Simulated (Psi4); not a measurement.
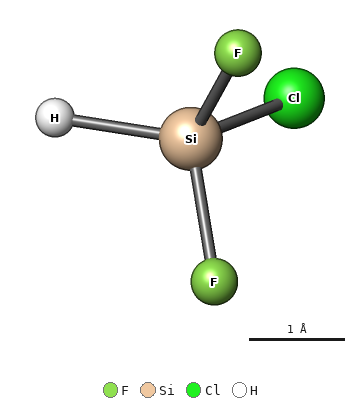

Fig. 1: The structure as given in the input (ball-and-stick view, seen at a tilt). Bond lengths as drawn: Cl–Si 2.02 Å, F–Si 1.58 Å and H–Si 1.46 Å.

# Excited-state calculation of SiHClF2

The run: excited-state calculation of SiHClF2, SMILES F[SiH](F)Cl. Method and program: TDHF/cc-pVTZ, RHF (Psi4 1.11).

The geometry comes from this level: PBE0-D4/def2-TZVP.

## The input (clf2hsi.in)
```python
memory 1.6 GB

molecule mol {
  0 1
  F
  Si 1 1.576802
  F 2 1.576808 1 107.62905
  Cl 2 2.018086 1 109.00588 3 -118.09049
  H 2 1.46471 1 109.81858 3 119.51064
}

set basis cc-pVTZ
set reference rhf
set scf_type df
set save_jk true
set screening csam
set d_convergence 1e-10
set e_convergence 0.0001
set maxiter 100

from psi4.driver.procrouting.response.scf_response import tdscf_excitations
E, wfn = energy('hf', return_wfn=True)
states = tdscf_excitations(wfn, states=4, tda=False)
```

Hardware: 1 thread of Intel Xeon @ 2.50GHz (Skylake/Cascade Lake), 16 GiB of memory available, shared host.

Command:
```bash
psi4 -n 1 clf2hsi.in clf2hsi.out
```

## Log
```
Psi4 1.11 release

   => Loading Basis Set <=

    Name: CC-PVTZ
    Role: ORBITAL
    Keyword: BASIS

         ---------------------------------------------------------
                                   SCF
                              RHF Reference
                        1 Threads,   1525 MiB Core
         ---------------------------------------------------------

  ==> Geometry <==

    Molecular point group: c1
    Full point group: C1

    Geometry (in Angstrom), charge = 0, multiplicity = 1:

       Center              X                  Y                   Z               Mass
    ------------   -----------------  -----------------  -----------------  -----------------
         F            0.565518312891    -0.034837178345    -1.602290160475    18.998403162730
         SI           0.565518312891    -0.034837178345    -0.025488160475    27.976926534650
         F            0.565518312891    -1.537593919932     0.452053088506    18.998403162730
         CL          -1.117790964046     0.863607248040     0.631732193949    34.968852682000
         H            1.764704578593     0.643923773803     0.471111531523     1.007825032230

  Running in c1 symmetry.

  Rotational constants: A =      0.23504  B =      0.11649  C =      0.08597 [cm^-1]
  Rotational constants: A =   7046.42931  B =   3492.25089  C =   2577.46169 [MHz]
  Nuclear repulsion =  230.926474705941473

  Charge       = 0
  Multiplicity = 1
  Electrons    = 50
  Nalpha       = 25
  Nbeta        = 25

  ==> Algorithm <==

  SCF Algorithm Type is DF.
  DIIS enabled.
  MOM disabled.
  Fractional occupation disabled.
  Guess Type is SAD.
  Energy threshold   = 1.00e-04
  Density threshold  = 1.00e-10
  Integral threshold = 1.00e-12

  ==> Primary Basis <==

  Basis Set: CC-PVTZ
    Blend: CC-PVTZ
    Number of shells: 50
    Number of basis functions: 142
    Number of Cartesian functions: 163
    Spherical Harmonics?: true
    Max angular momentum: 3

   => Loading Basis Set <=

    Name: (CC-PVTZ AUX)
    Role: JKFIT
    Keyword: DF_BASIS_SCF

  ==> Integral Setup <==

  DFHelper Memory: AOs need 0.070 GiB; user supplied 1.118 GiB.
  SCF_SUBTYPE=INCORE selected. In-core MEM_DF algorithm will be used.
  Using in-core AOs.

  ==> MemDFJK: Density-Fitted J/K Matrices <==

    J tasked:                   Yes
    K tasked:                   Yes
    wK tasked:                   No
    Memory [MiB]:              1144
    Algorithm:                 Core
    Schwarz Cutoff:           1E-12
    Mask sparsity (%):       0.6844
    Fitting Condition:        1E-10

   => Auxiliary Basis Set <=

  Basis Set: (CC-PVTZ AUX)
    Blend: CC-PVTZ-JKFIT
    Number of shells: 134
    Number of basis functions: 430
    Number of Cartesian functions: 517
    Spherical Harmonics?: true
    Max angular momentum: 4

  Minimum eigenvalue in the overlap matrix is 2.8235654689E-03.
  Reciprocal condition number of the overlap matrix is 6.1305218412E-04.
    Using symmetric orthogonalization.

  ==> Pre-Iterations <==

  SCF Guess: Superposition of Atomic Densities via on-the-fly atomic UHF (no occupation information).

   -------------------------
    Irrep   Nso     Nmo
   -------------------------
     A        142     142
   -------------------------
    Total     142     142
   -------------------------

  ==> Iterations <==

                           Total Energy        Delta E     RMS |[F,P]|

   @DF-RHF iter SAD:  -947.51466239726028   -9.47515e+02   0.00000e+00
   @DF-RHF iter   1:  -948.13356210847655   -6.18900e-01   3.06800e-03 ADIIS/DIIS
   @DF-RHF iter   2:  -948.17871601540276   -4.51539e-02   1.99123e-03 ADIIS/DIIS
   @DF-RHF iter   3:  -948.19929505935818   -2.05790e-02   1.51076e-04 ADIIS/DIIS
   @DF-RHF iter   4:  -948.19966933733360   -3.74278e-04   4.25110e-05 DIIS
   @DF-RHF iter   5:  -948.19970136416100   -3.20268e-05   1.28642e-05 DIIS
   @DF-RHF iter   6:  -948.19970517404045   -3.80988e-06   4.01700e-06 DIIS
   @DF-RHF iter   7:  -948.19970567998814   -5.05948e-07   8.30725e-07 DIIS
   @DF-RHF iter   8:  -948.19970569753730   -1.75492e-08   1.78150e-07 DIIS
   @DF-RHF iter   9:  -948.19970569826341   -7.26118e-10   4.85738e-08 DIIS
   @DF-RHF iter  10:  -948.19970569831651   -5.30918e-11   1.05542e-08 DIIS
   @DF-RHF iter  11:  -948.19970569831867   -2.16005e-12   1.82870e-09 DIIS
   @DF-RHF iter  12:  -948.19970569832003   -1.36424e-12   3.34908e-10 DIIS
   @DF-RHF iter  13:  -948.19970569831946    5.68434e-13   1.04452e-10 DIIS
   @DF-RHF iter  14:  -948.19970569831924    2.27374e-13   3.40581e-11 DIIS
  Energy and wave function converged.

  ==> Post-Iterations <==

    Orbital Energies [Eh]
    ---------------------

    Doubly Occupied:

       1A   -104.855855     2A    -68.902310     3A    -26.317671
       4A    -26.317660     5A    -10.583038     6A     -8.049572
       7A     -8.048306     8A     -8.048303     9A     -6.238921
      10A     -4.347032    11A     -4.346845    12A     -4.345384
      13A     -1.632673    14A     -1.613158    15A     -1.129045
      16A     -0.815540    17A     -0.742022    18A     -0.721331
      19A     -0.713269    20A     -0.684216    21A     -0.667001
      22A     -0.617052    23A     -0.540948    24A     -0.499419
      25A     -0.493030

    Virtual:

      26A      0.153803    27A      0.156217    28A      0.179324
      29A      0.209262    30A      0.275145    31A      0.307033
      32A      0.342977    33A      0.356859    34A      0.383155
      35A      0.405158    36A      0.457145    37A      0.481306
      38A      0.512607    39A      0.524657    40A      0.581386
      41A      0.602730    42A      0.686885    43A      0.699236
      44A      0.740911    45A      0.772673    46A      0.792423
      47A      0.840436    48A      0.904830    49A      0.981316
      50A      0.989725    51A      1.056491    52A      1.063621
      53A      1.079699    54A      1.095832    55A      1.111217
      56A      1.159864    57A      1.177139    58A      1.246363
      59A      1.273184    60A      1.281560    61A      1.364262
      62A      1.412875    63A      1.421953    64A      1.458160
      65A      1.484746    66A      1.540141    67A      1.575650
      68A      1.658960    69A      1.734570    70A      1.877970
      71A      1.942539    72A      2.246985    73A      2.247104
      74A      2.272692    75A      2.276413    76A      2.279286
      77A      2.307562    78A      2.340863    79A      2.359101
      80A      2.387084    81A      2.390089    82A      2.432654
      83A      2.460032    84A      2.496000    85A      2.532759
      86A      2.579676    87A      2.585057    88A      2.659093
      89A      2.770140    90A      2.782787    91A      2.822865
      92A      2.841491    93A      2.856606    94A      2.926166
      95A      2.932878    96A      3.007487    97A      3.043008
      98A      3.164987    99A      3.204615   100A      3.530395
     101A      3.638118   102A      3.653288   103A      3.897911
     104A      3.917276   105A      4.236630   106A      4.284115
     107A      4.290363   108A      4.456914   109A      5.116197
     110A      5.205483   111A      5.219709   112A      5.231906
     113A      5.267674   114A      5.385905   115A      5.766456
     116A      5.870269   117A      7.344482   118A      7.353189
     119A      7.365944   120A      7.368320   121A      7.369260
     122A      7.374698   123A      7.392829   124A      7.404507
     125A      7.416206   126A      7.418935   127A      7.426704
     128A      7.438321   129A      7.470039   130A      7.474886
     131A      8.889730   132A      8.897674   133A      8.918002
     134A      8.972619   135A      9.204805   136A      9.206298
     137A      9.221665   138A      9.262199   139A      9.331702
     140A      9.371876   141A     11.638554   142A     11.698940

    Final Occupation by Irrep:
              A
    DOCC [    25 ]
    NA   [    25 ]
    NB   [    25 ]

  @DF-RHF Final Energy:  -948.19970569831924

   => Energetics <=

    Nuclear Repulsion Energy =            230.9264747059414731
    One-Electron Energy =               -1775.7131556600222666
    Two-Electron Energy =                 596.5869752557615584
    Total Energy =                       -948.1997056983192351

Computation Completed

Properties will be evaluated at   0.000000,   0.000000,   0.000000 [a0]

Properties computed using the SCF density matrix

 Multipole Moments:

 ------------------------------------------------------------------------------------
     Multipole            Electronic (a.u.)      Nuclear  (a.u.)        Total (a.u.)
 ------------------------------------------------------------------------------------

 L = 1.  Multiply by 2.5417464519 to convert [e a0] to [Debye]
 Dipole X            :         -1.2954349            1.6229803            0.3275454
 Dipole Y            :         -0.9613389            1.2956843            0.3343454
 Dipole Z            :         -0.7033475            0.9478695            0.2445220
 Magnitude           :                                                    0.5280756

 ------------------------------------------------------------------------------------

	total time  =          4 seconds =       0.07 minutes

******************************************************************************************
**********                               WARNING                                **********
**********       The names of excited state variables changed between 1.5       **********
**********     and 1.6. For a quick solution, remove the symmetry specifier     **********
**********   from the variable name. For full details, see 'Notes on Psivars'   **********
**********                        in the documentation.                         **********
******************************************************************************************

         ---------------------------------------------------------
                         TDSCF excitation energies
         ---------------------------------------------------------

  ==> Options <==

     Residual threshold  : 1.0000e-04
     Initial guess       : denominators
     Reference           : RHF
     Solver type         : RPA (Hamiltonian)

  ==> Requested Excitations <==

      4 singlet states with A symmetry

  ==> Seeking the lowest 4 singlet states with A symmetry

                        Generalized Hamiltonian Solver

  ==> Options <==

    Max number of iterations        = 60
    Eigenvector tolerance           = 1.0000e-04
    Max number of expansion vectors = 800

  => Iterations <=
                              Max[D[value]]     Max[|R|]   # vectors
  HamiltonianSolver iter   1:   4.39340e-01  2.11922e-01     16
  HamiltonianSolver iter   2:   2.41317e-02  1.04257e-01     24
  HamiltonianSolver iter   3:   4.00234e-03  5.95343e-02     32
  HamiltonianSolver iter   4:   5.50769e-04  1.74912e-02     40
  HamiltonianSolver iter   5:   5.81222e-05  6.31099e-03     48
  HamiltonianSolver iter   6:   5.49337e-06  2.05843e-03     56
  HamiltonianSolver iter   7:   6.83941e-07  7.53099e-04     64
  HamiltonianSolver iter   8:   5.89038e-08  2.04285e-04     72
  HamiltonianSolver iter   9:   4.60687e-09  9.38534e-05     78      Converged

******************************************************************************************
**********                               WARNING                                **********
**********  Length-gauge rotatory strengths are **NOT** gauge-origin invariant  **********
******************************************************************************************

                                    Excitation Energy         Total Energy        Oscillator Strength             Rotatory Strength
     #   Sym: GS->ES (Trans)        au              eV              au          au (length)    au (velocity)    au (length)    au (velocity)
    ---- -------------------- --------------- --------------- --------------- --------------- --------------- --------------- ---------------
     1        A->A (1 A)       0.38892         10.58293       -947.81079       0.1145          0.1086         -0.0001         -0.0001
     2        A->A (1 A)       0.38965         10.60290       -947.81006       0.0046          0.0033          0.0001          0.0001
     3        A->A (1 A)       0.39967         10.87568       -947.80003       0.0492          0.0474          0.0000          0.0000
     4        A->A (1 A)       0.41334         11.24746       -947.78637       0.0040          0.0024          0.0000          0.0000

Contributing excitations and de-excitations
Only contributions with abs(coeff) > 1.00e-01 will be printed:

Excited State    1 (1 A):   0.38892 au   117.15 nm f = 0.1145
  Sums of squares: Xssq =  1.001824e+00; Yssq =  1.824199e-03; Xssq - Yssq =  1.000000e+00
     23a  ->  28a    -0.171759 ( 2.950%)
     25a  ->  27a    -0.743278 (55.246%)
     25a  ->  28a     0.504394 (25.441%)
     25a  ->  31a    -0.336048 (11.293%)

Excited State    2 (1 A):   0.38965 au   116.93 nm f = 0.0046
  Sums of squares: Xssq =  1.001256e+00; Yssq =  1.256317e-03; Xssq - Yssq =  1.000000e+00
     23a  ->  26a    -0.230768 ( 5.325%)
     24a  ->  27a    -0.576762 (33.265%)
     24a  ->  28a     0.448342 (20.101%)
     24a  ->  31a    -0.297272 ( 8.837%)
     25a  ->  26a    -0.527837 (27.861%)
     25a  ->  33a     0.130796 ( 1.711%)

Excited State    3 (1 A):   0.39967 au   114.00 nm f = 0.0492
  Sums of squares: Xssq =  1.001880e+00; Yssq =  1.880329e-03; Xssq - Yssq =  1.000000e+00
     24a  ->  27a     0.413798 (17.123%)
     24a  ->  28a    -0.337024 (11.359%)
     24a  ->  31a     0.210310 ( 4.423%)
     25a  ->  26a    -0.771638 (59.543%)
     25a  ->  33a     0.184123 ( 3.390%)

Excited State    4 (1 A):   0.41334 au   110.23 nm f = 0.0040
  Sums of squares: Xssq =  1.001332e+00; Yssq =  1.331970e-03; Xssq - Yssq =  1.000000e+00
     23a  ->  27a    -0.154811 ( 2.397%)
     23a  ->  28a     0.103516 ( 1.072%)
     24a  ->  26a     0.797941 (63.671%)
     24a  ->  33a    -0.205611 ( 4.228%)
     24a  ->  35a     0.103545 ( 1.072%)
     25a  ->  27a    -0.202066 ( 4.083%)
     25a  ->  28a    -0.348410 (12.139%)
     25a  ->  29a    -0.156766 ( 2.458%)
     25a  ->  30a     0.165941 ( 2.754%)
     25a  ->  32a     0.126669 ( 1.605%)

******************************************************************************************
**********                               WARNING                                **********
**********       The names of excited state variables changed between 1.5       **********
**********     and 1.6. For a quick solution, remove the symmetry specifier     **********
**********   from the variable name. For full details, see 'Notes on Psivars'   **********
**********                        in the documentation.                         **********
******************************************************************************************

    Psi4 run time: 0:00:09.93
```

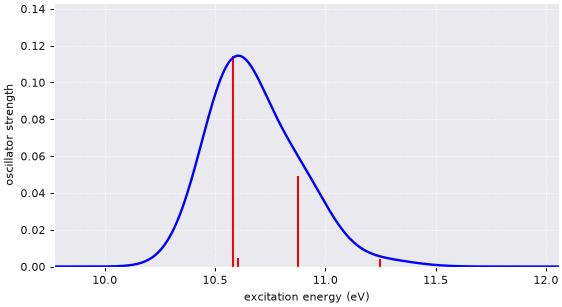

Fig. 2: Computed excitations as sticks (degenerate states added up, dark ones marked on the axis), with a Gaussian envelope of 0.35 eV full width at half maximum, scaled to the tallest. Of the 4 states the lowest lies at 10.58 eV (f = 0.115); the strongest line is at 10.58 eV, or 117 nm (f = 0.115).

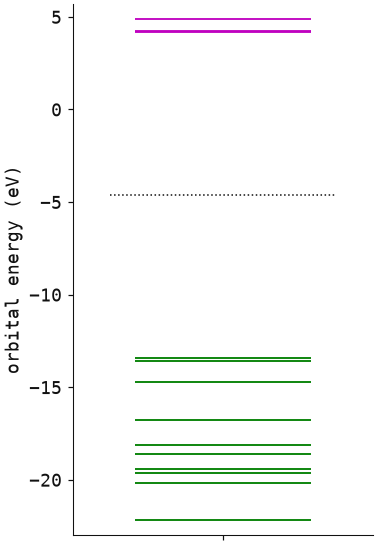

Fig. 3: Orbital energies near the frontier; the dotted line parts filled from empty levels, and levels within 0.02 eV of each other stand side by side. Highest filled −13.42 eV, lowest empty 4.19 eV, 17.61 eV apart.

## Key numbers

| quantity | value |
| --- | --- |
| outcome | converged |
| total energy | −948.199706 hartree |
| basis functions | 142 |
| HOMO | −13.42 eV |
| LUMO | 4.19 eV |
| dipole moment | 1.34 D |
| lowest excitation | 10.58 eV |
| wall time | 12 s |
| peak memory | 0.34 GiB |

## Remarks

Settings noted for this run: screening set to csam; d_convergence set to 1e-10; e_convergence set to 0.0001.
